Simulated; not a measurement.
For Md in [Rn] 5f13 7s2, the spin moment of the 5f shell is fixed at a series of values. The calculation used the in-house radial solver at this level: scalar-relativistic Kohn-Sham, PBE, spin-polarised, spherical densities, finite nucleus. Wanted, and plotted below: the energy and the exchange splitting.

The energy falls with the moment, to −0.144 eV at M = 1 μB, the largest moment run; with one electron or hole in the shell the exact energy would hardly depend on M, so most of the fall is the functional's fractional-spin error. A fit E = −I M²/4 gives an exchange integral I of about 0.57 eV, and the exchange splitting grows nearly in proportion to M, to 0.575 eV (0.57 eV per μB).

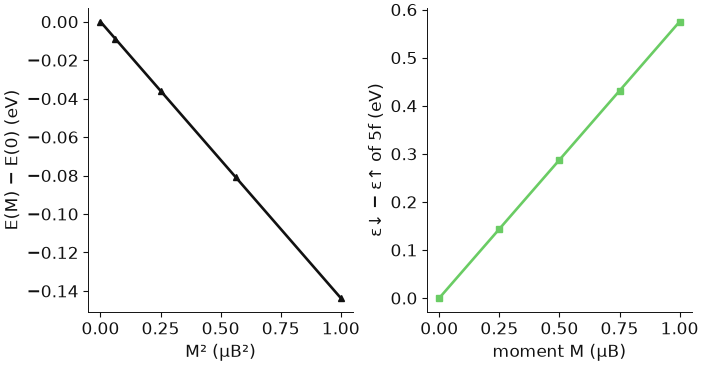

Time and hardware: 5 timed runs behind this took 0.49 to 0.51 s of wall time each (median 0.5 s), on one thread (processor not recorded).
